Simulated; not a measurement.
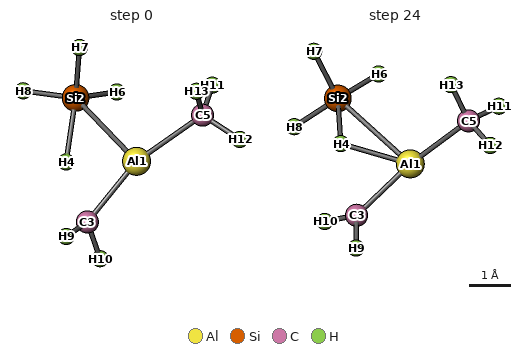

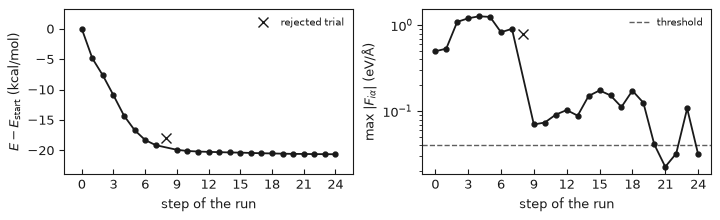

First and last geometry of a constrained relaxation of C2H9AlSi, with the history of the run. The picture is a ball-and-stick view, seen at a tilt.

The reaction that was planned forms Si2–H4 and breaks Al1–Si2, C3–H4 (atoms numbered from 1 in input order).

Method: RKS PBE0-D4/def2-SVP. (held fixed: the distance between atoms 2 (Si) and 4 (H), the distance between atoms 1 (Al) and 2 (Si), the distance between atoms 3 (C) and 4 (H), counting from 1; force threshold 0.04 eV/Å; at most 150 steps)

**Read the history and describe the run.**

It converged. Over 23 accepted moves (24 points after the start) the energy falls by 20.6 kcal/mol. Largest force component left free by the constraints: 0.5 eV/Å at the start, 0.032 eV/Å at the end. The line search rejected the trial step at point 8 of the run, counted from 0. The forces were under the threshold at step 21 (counted from 0), but the run went on from there. H10 moves most after the best rigid fit: 1.32 Å. By element the largest moves are H 1.32 Å, Al 0.46 Å, C 0.22 Å, Si 0.03 Å. Some distances before and after: Al1–H4 2.000 → 1.768 Å, Al1–C5 2.023 → 1.952 Å, Al1–C3 1.905 → 1.847 Å, Si2–H6 1.475 → 1.504 Å. Among the angles between lasting bonds that change: Al1–Si2–H8 146.8° → 116.5°, H4–Si2–H7 124.1° → 97.1°, Al1–Si2–H7 95.8° → 117.3°. The run took 94 s on 4 threads of Intel Xeon @ 2.50GHz (shared host).
